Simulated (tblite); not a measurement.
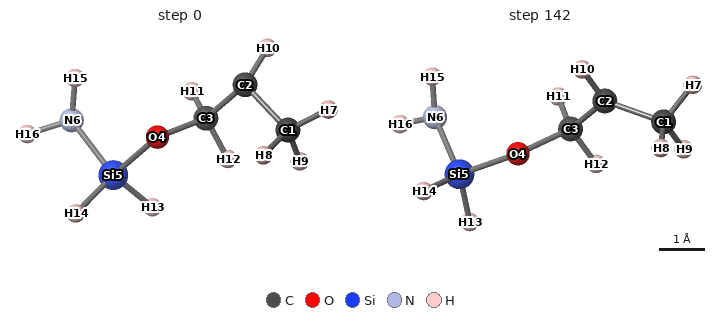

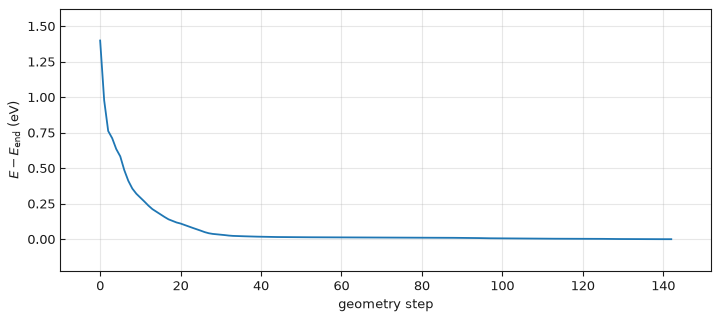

First and last geometry of a relaxation of C₃H₁₀NOSi (multiplicity 2), with the history of the run. Style: ball-and-stick. Shown at a tilt.

These are results of GFN2-xTB geometry optimisation, gas phase in tblite 0.8.0, not measurements. 

Q: What do the curves and the structures tell?

A: It converged. H10 moves most after the best rigid fit: 1.64 Å. By element the largest moves are H 1.64 Å, O 0.48 Å, C 0.41 Å, Si 0.32 Å, N 0.11 Å. Near-neighbour distances that change, for instance: O4–Si5 1.739 → 1.617 Å, Si5–N6 1.809 → 1.729 Å, N6–H15 1.072 → 1.009 Å, N6–H16 1.059 → 1.006 Å. Bond angles that change, for instance: C3–O4–Si5 104.6° → 128.6°, C1–C2–C3 106.0° → 123.1°, Si5–N6–H16 104.8° → 118.8°. Among other motions, groups turn about Si5–N6 by about 50°, O4–Si5 by about 25°. Over 142 geometry steps the energy falls by 1.399 eV.

Cost: the GFN2-xTB geometry optimisation behind this (16 atoms in its input) took 0.84 s of wall time on one thread of Arm Neoverse V1, with a peak memory of 0.18 GiB. The host was shared, so the time is rough.
